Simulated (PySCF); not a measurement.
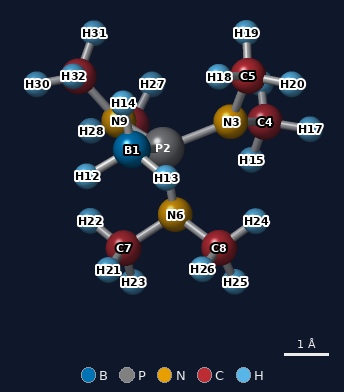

This is the input geometry for a relaxation of C₆H₂₁BN₃P. The picture is a ball-and-stick view, seen at a tilt.

The start comes from GFN2-xTB. Its atoms were then displaced at random by about 0.01 Å.

The calculation used PBE0-D3(BJ)/def2-SVP geometry optimisation, gas phase in PySCF 2.14.0, density-fitted response routines.

```xyz
32

B    -0.1848    0.0448    2.4086
P    -0.0096    0.0120    0.4896
N     0.7392   -1.3626   -0.1377
C     0.8617   -1.6718   -1.5419
C     1.7850   -2.0033    0.6520
N    -1.4781   -0.0934   -0.3749
C    -2.3415    1.0476   -0.2099
C    -2.1913   -1.3298   -0.1646
N     0.5955    1.4299   -0.2085
C     0.6123    1.6572   -1.6438
C     1.5272    2.2318    0.5229
H    -0.8822    1.0347    2.5882
H    -0.8000   -0.9433    2.6327
H     0.8403    0.1522    2.9409
H    -0.0105   -1.2180   -2.0545
H     1.7679   -1.3205   -1.9828
H     0.7642   -2.7472   -1.6757
H     1.6643   -1.6822    1.7047
H     2.7935   -1.7407    0.3204
H     1.6562   -3.0775    0.6069
H    -2.9167    1.0204    0.7273
H    -1.7571    1.9444   -0.2506
H    -3.0667    1.0717   -1.0516
H    -1.5214   -2.1719   -0.1693
H    -2.9110   -1.4731   -0.9685
H    -2.7626   -1.3220    0.7901
H     1.5854    1.4050   -2.0816
H     0.4093    2.7224   -1.8417
H    -0.1483    1.0474   -2.1368
H     1.2876    3.3083    0.3695
H     2.5640    2.0734    0.1851
H     1.4646    1.9697    1.5515
```

Where does the relaxation end?

Answer. H14 moves most after the best rigid fit: 0.27 Å. By element the largest moves are H 0.27 Å, B 0.16 Å, C 0.14 Å, N 0.07 Å, P 0.04 Å. Among the contacts that change: B1–H14 1.160 → 1.222 Å, B1–H13 1.185 → 1.226 Å, C4–H16 1.067 → 1.107 Å, C11–H32 1.063 → 1.097 Å. Among the angles between lasting bonds that change: H13–B1–H14 116.7° → 113.2°, C4–N3–C5 111.8° → 115.2°, P2–N6–C7 114.1° → 117.3°. Over 8 geometry steps the energy falls by 0.299 eV. Cost: 8.8 min on 1 thread of Arm Neoverse V1, on a shared host.

The structure at the end:

```xyz
32

B    -0.0389    0.0835    2.3642
P     0.0167    0.0220    0.4662
N     0.7946   -1.3498   -0.1266
C     0.8520   -1.6715   -1.5312
C     1.7026   -2.0956    0.7131
N    -1.4965   -0.1008   -0.3112
C    -2.3743    1.0504   -0.2408
C    -2.2114   -1.3548   -0.1856
N     0.6052    1.4445   -0.2222
C     0.6132    1.6827   -1.6448
C     1.4654    2.3128    0.5477
H    -0.7243    1.0748    2.5854
H    -0.6160   -0.9584    2.6544
H     1.0858    0.1575    2.8362
H     0.0420   -1.1642   -2.0714
H     1.8177   -1.3849   -1.9902
H     0.7219   -2.7585   -1.6784
H     1.5803   -1.7938    1.7609
H     2.7587   -1.9350    0.4242
H     1.4930   -3.1777    0.6386
H    -2.9592    1.0754    0.6983
H    -1.7918    1.9783   -0.3014
H    -3.0831    1.0279   -1.0855
H    -1.5111   -2.1989   -0.2164
H    -2.9210   -1.4609   -1.0230
H    -2.7831   -1.4204    0.7598
H     1.5957    1.4628   -2.1052
H     0.3769    2.7412   -1.8529
H    -0.1513    1.0677   -2.1375
H     1.1735    3.3673    0.3980
H     2.5282    2.2113    0.2560
H     1.3753    2.0806    1.6165
```

After the run, drawn alike:

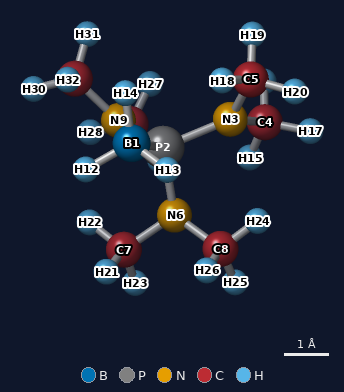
